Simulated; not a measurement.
**C3H5GaO: geometry relaxation**

C3H5GaO, SMILES CO[C]1=[CH][GaH]1, computed with RKS PBE0-D4/def2-SVP.

Figures and captions count atoms from 1; the log counts them from 0 in places.

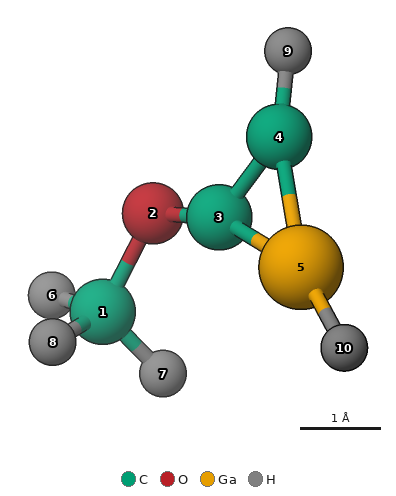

Fig. 1: The structure as given in the input (ball-and-stick view, seen at a tilt; atoms are numbered from 1 in the order of the input). Sticks mark near contacts.

### Input file
```yaml
crystal:
  periodic: [false, false, false]
  atoms:
    - { symbol: C, position_ang: [-1.679865, -0.172584, -0.637987] }
    - { symbol: O, position_ang: [-0.959822, -0.051161, 0.588599] }
    - { symbol: C, position_ang: [0.370693, 0.04988, 0.474095] }
    - { symbol: C, position_ang: [1.328403, 0.181138, 1.460432] }
    - { symbol: Ga, position_ang: [2.151752, 0.148189, -0.252767] }
    - { symbol: H, position_ang: [-2.751938, -0.237846, -0.373637] }
    - { symbol: H, position_ang: [-1.510015, 0.711436, -1.289299] }
    - { symbol: H, position_ang: [-1.375633, -1.08802, -1.189733] }
    - { symbol: H, position_ang: [1.255911, 0.236078, 2.562389] }
    - { symbol: H, position_ang: [3.253515, 0.171689, -1.339192] }
basis:
  gaussian: { orbitals: def2-SVP }
hamiltonian:
  xc: pbe0
  dispersion: d4
output:
  forces: true
relax:
  f_tol: 0.003
  max_steps: 120
```

Machine: 1 thread of Arm Neoverse N1, 98 GiB of memory available, shared host.

Launch command:
```bash
dft run input.yaml --threads 1 --pin off --max-ram 2560MiB --backend cpu --events-out ev --progress --plain --runs-dir out
```

### What the program printed
```
The last accepted step is kept in [file] (removed where the run ends without a failure and the disk answers)
Engine: dft, aarch64-unknown-linux-gnu
Functional definition: PBE0
  parameter a = 0.25
  parameter kappa = 0.804
  parameter beta = 0.06672455060314922
  exchange = (1 - a)*pbe_x(kappa = kappa, mu = beta*pi^2/3) + a*exact_x
  correlation = pbe_c(beta = beta)
1252 factors; integrals over basis functions are off by at most 3.9e-4 eV
mean field evaluation 1: about -57583.4163 eV, gradient 5.5e1 eV
mean field evaluation 2: about -57557.1644 eV, gradient 1.1e2 eV
mean field evaluation 4: about -57590.9689 eV, gradient 9.1e0 eV
mean field evaluation 8: about -57591.1818 eV, gradient 2.1e-1 eV
mean field evaluation 16: about -57591.1819 eV, gradient 2.1e-5 eV
mean field -57591.18194795 eV, -2116.4368998819 hartree, gradient 2.1e-5 eV, S^2 0.000000; 0 other end points of the search recorded, 0 dependent functions left out
the calculation of the forces begins
reference -57591.18197814 eV, -2116.4369009913 hartree; 31, 31 occupied and 82, 82 virtual orbitals, 1252 factors
relax step   1: F+E_penalty+E_count = -57591.35491962 eV  Δ(F+E_penalty+E_count) = +0.000e0 eV  max|allowed force component| = 5.076e-1 eV/Å  Δτ_max = 0.0000 Å  (29 SCF iters, accepted)
these checks for a lower state are left out or cut short: starts, cluster_reference, orbital_swaps, neighbouring_geometries, increment
1252 factors; integrals over basis functions are off by at most 3.7e-4 eV
mean field -57591.20168629 eV, -2116.4376252525 hartree, gradient 1.4e-5 eV, S^2 0.000000; 0 other end points of the search recorded, 0 dependent functions left out
the calculation of the forces begins
reference -57591.20171641 eV, -2116.4376263593 hartree; 31, 31 occupied and 82, 82 virtual orbitals, 1252 factors
relax step   2: F+E_penalty+E_count = -57591.37551102 eV  Δ(F+E_penalty+E_count) = -2.059e-2 eV  max|allowed force component| = 2.544e-1 eV/Å  Δτ_max = 0.0220 Å  (31 SCF iters, accepted)
these checks for a lower state are left out or cut short: starts, cluster_reference, orbital_swaps, neighbouring_geometries, increment
1252 factors; integrals over basis functions are off by at most 3.8e-4 eV
mean field -57591.20441528 eV, -2116.4377255410 hartree, gradient 1.4e-5 eV, S^2 0.000000; 0 other end points of the search recorded, 0 dependent functions left out
the calculation of the forces begins
reference -57591.20444535 eV, -2116.4377266462 hartree; 31, 31 occupied and 82, 82 virtual orbitals, 1252 factors
relax step   3: F+E_penalty+E_count = -57591.37863740 eV  Δ(F+E_penalty+E_count) = -3.126e-3 eV  max|allowed force component| = 5.625e-2 eV/Å  Δτ_max = 0.0114 Å  (31 SCF iters, accepted)
these checks for a lower state are left out or cut short: starts, cluster_reference, orbital_swaps, neighbouring_geometries, increment
1252 factors; integrals over basis functions are off by at most 3.8e-4 eV
mean field evaluation 32: about -57591.1753 eV, gradient 1.8e-1 eV
mean field -57591.20451311 eV, -2116.4377291363 hartree, gradient 8.3e-6 eV, S^2 0.000000; 0 other end points of the search recorded, 0 dependent functions left out
the calculation of the forces begins
reference -57591.20454318 eV, -2116.4377302414 hartree; 31, 31 occupied and 82, 82 virtual orbitals, 1252 factors
relax step   4: F+E_penalty+E_count = -57591.37871024 eV  Δ(F+E_penalty+E_count) = -7.284e-5 eV  max|allowed force component| = 1.728e-2 eV/Å  Δτ_max = 0.0017 Å  (25 SCF iters, accepted)
these checks for a lower state are left out or cut short: starts, cluster_reference, orbital_swaps, neighbouring_geometries, increment
1252 factors; integrals over basis functions are off by at most 3.8e-4 eV
mean field -57591.20455184 eV, -2116.4377305596 hartree, gradient 4.4e-5 eV, S^2 0.000000; 0 other end points of the search recorded, 0 dependent functions left out
the calculation of the forces begins
reference -57591.20458191 eV, -2116.4377316648 hartree; 31, 31 occupied and 82, 82 virtual orbitals, 1252 factors
relax step   5: F+E_penalty+E_count = -57591.37872286 eV  Δ(F+E_penalty+E_count) = -1.262e-5 eV  max|allowed force component| = 1.114e-3 eV/Å  Δτ_max = 0.0015 Å  (22 SCF iters, accepted)
```

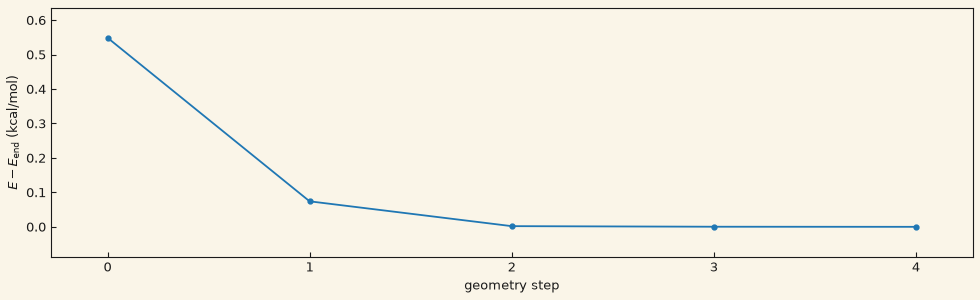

Fig. 2: Progress of the relaxation, step by step (the first geometry is step 0 here and step 1 in the log).

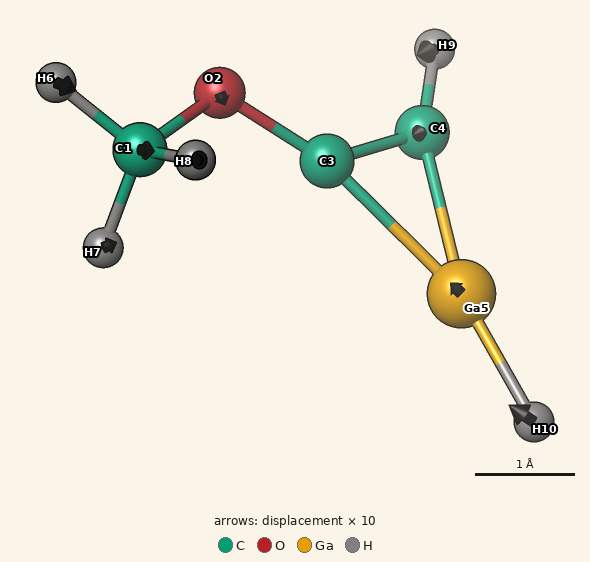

Fig. 3: The starting structure with the displacements as black arrows, magnified 10 times (ball-and-stick view, seen at a tilt). The two geometries are laid on each other by the best rigid fit. H10 moves most after the best rigid fit: 0.032 Å. Largest moves by element: H 0.032 Å, C 0.019 Å, Ga 0.016 Å, O 0.015 Å. Among the contacts that change: C1–O2 1.427 → 1.410 Å, C3–Ga5 1.926 → 1.909 Å, C4–Ga5 1.901 → 1.884 Å, O2–C3 1.339 → 1.327 Å. Over 4 geometry steps the energy falls by 0.55 kcal/mol. The largest force component goes from 0.51 to 0.0011 eV/Å. (Atoms are counted from 1 in the order of the input.)

```
1252 factors; integrals over basis functions are off by at most 3.8e-4 eV
mean field -57591.20455184 eV, -2116.4377305596 hartree, gradient 4.4e-5 eV, S^2 0.000000; 1 other end points of the search recorded, 0 dependent functions left out
the calculation of the forces begins
reference -57591.20458191 eV, -2116.4377316648 hartree; 31, 31 occupied and 82, 82 virtual orbitals, 1252 factors
Total energy: -57591.37875293 eV, -2116.4441323317 hartree
Atom 0 at    -1.662572    -0.170481    -0.629616 Å, force    -0.000503    -0.000148    -0.000368 eV/Å
Atom 1 at    -0.948991    -0.047019     0.579682 Å, force    -0.000164     0.000247    -0.000615 eV/Å
Atom 2 at     0.370151     0.049395     0.469879 Å, force     0.000471    -0.000186     0.000488 eV/Å
Atom 3 at     1.318308     0.177833     1.449634 Å, force     0.001092     0.000204     0.000256 eV/Å
Atom 4 at     2.136533     0.146848    -0.247072 Å, force    -0.001054    -0.000089    -0.001114 eV/Å
Atom 5 at    -2.727244    -0.236391    -0.370520 Å, force     0.000104    -0.000051     0.000450 eV/Å
Atom 6 at    -1.498799     0.704974    -1.279659 Å, force     0.000088     0.000257     0.000205 eV/Å
Atom 7 at    -1.363491    -1.079561    -1.177290 Å, force     0.000296    -0.000110     0.000156 eV/Å
Atom 8 at     1.237519     0.232519     2.541817 Å, force    -0.000827    -0.000125     0.000159 eV/Å
Atom 9 at     3.221587     0.170682    -1.333954 Å, force     0.000497    -0.000001     0.000383 eV/Å
Dipole moment:    -0.043222    -0.024482    -0.377078 e Å
```

### Trajectory as extended XYZ (Å, eV, eV/Å), 5 frames, from step=1 to step=5
```
10
Properties=species:S:1:pos:R:3:forces:R:3 step=1 energy=-57591.35492
C    -1.6799   -0.1726   -0.6380    0.1677   0.0185   0.2230
O    -0.9598   -0.0512    0.5886    0.2501   0.0026  -0.5076
C     0.3707    0.0499    0.4741    0.0734   0.0150   0.2920
C     1.3284    0.1811    1.4604   -0.2675  -0.0437  -0.3579
Ga    2.1518    0.1482   -0.2528   -0.2525  -0.0042   0.2643
H    -2.7519   -0.2378   -0.3736    0.2904   0.0165  -0.0657
H    -1.5100    0.7114   -1.2893   -0.0433  -0.2263   0.1890
H    -1.3756   -1.0880   -1.1897   -0.0804   0.2412   0.1648
H     1.2559    0.2361    2.5624   -0.0076  -0.0170  -0.3103
H     3.2535    0.1717   -1.3392   -0.1303  -0.0026   0.1085
10
Properties=species:S:1:pos:R:3:forces:R:3 step=2 energy=-57591.37551
C    -1.6680   -0.1713   -0.6336    0.0894   0.0149   0.1862
O    -0.9546   -0.0491    0.5854    0.1011  -0.0021  -0.2544
C     0.3686    0.0492    0.4708    0.0035   0.0036   0.1102
C     1.3195    0.1790    1.4522   -0.0374  -0.0133  -0.1573
Ga    2.1406    0.1470   -0.2513   -0.1338  -0.0014   0.1435
H    -2.7341   -0.2363   -0.3720    0.0635   0.0021  -0.0364
H    -1.4988    0.7077   -1.2804   -0.0187  -0.0616   0.0371
H    -1.3649   -1.0824   -1.1794   -0.0279   0.0636   0.0311
H     1.2429    0.2338    2.5469   -0.0073  -0.0046  -0.0811
H     3.2318    0.1712   -1.3357   -0.0324  -0.0011   0.0211
10
Properties=species:S:1:pos:R:3:forces:R:3 step=3 energy=-57591.37864
C    -1.6624   -0.1706   -0.6302    0.0165   0.0042   0.0562
O    -0.9501   -0.0477    0.5814   -0.0011  -0.0015  -0.0475
C     0.3691    0.0491    0.4696   -0.0204  -0.0014   0.0171
C     1.3173    0.1779    1.4489    0.0209   0.0015   0.0031
Ga    2.1351    0.1467   -0.2478    0.0027   0.0006  -0.0014
H    -2.7271   -0.2360   -0.3717   -0.0072  -0.0010  -0.0057
H    -1.4960    0.7054   -1.2781   -0.0042   0.0051  -0.0124
H    -1.3617   -1.0796   -1.1762   -0.0028  -0.0070  -0.0117
H     1.2382    0.2328    2.5410   -0.0054  -0.0002   0.0052
H     3.2206    0.1708   -1.3340    0.0009  -0.0002  -0.0030
10
Properties=species:S:1:pos:R:3:forces:R:3 step=4 energy=-57591.37871
C    -1.6624   -0.1705   -0.6298    0.0041   0.0011   0.0173
O    -0.9495   -0.0473    0.5804   -0.0007  -0.0003  -0.0152
C     0.3697    0.0493    0.4698   -0.0049  -0.0002   0.0089
C     1.3179    0.1779    1.4493    0.0073   0.0003   0.0014
Ga    2.1359    0.1468   -0.2473    0.0021   0.0003  -0.0036
H    -2.7271   -0.2361   -0.3711   -0.0031  -0.0004  -0.0013
H    -1.4975    0.7051   -1.2791   -0.0016   0.0019  -0.0048
H    -1.3627   -1.0796   -1.1768   -0.0010  -0.0025  -0.0045
H     1.2379    0.2326    2.5415   -0.0029   0.0000   0.0026
H     3.2209    0.1707   -1.3341    0.0008  -0.0001  -0.0009
10
Properties=species:S:1:pos:R:3:forces:R:3 step=5 energy=-57591.37872
C    -1.6626   -0.1705   -0.6296   -0.0005  -0.0001  -0.0004
O    -0.9490   -0.0470    0.5797   -0.0002   0.0002  -0.0006
C     0.3702    0.0494    0.4699    0.0005  -0.0002   0.0005
C     1.3183    0.1778    1.4496    0.0011   0.0002   0.0003
Ga    2.1365    0.1468   -0.2471   -0.0011  -0.0001  -0.0011
H    -2.7272   -0.2364   -0.3705    0.0001  -0.0001   0.0004
H    -1.4988    0.7050   -1.2797    0.0001   0.0003   0.0002
H    -1.3635   -1.0796   -1.1773    0.0003  -0.0001   0.0002
H     1.2375    0.2325    2.5418   -0.0008  -0.0001   0.0002
H     3.2216    0.1707   -1.3340    0.0005   0.0000   0.0004
```

### Key numbers

- outcome: converged
- total energy: −57591.3788 eV
- mean-field energy: −57591.2046 eV
- largest force (length of the vector) at the end: 0.002 eV/Å
- wall time: 65 s
- peak memory: 0.27 GiB
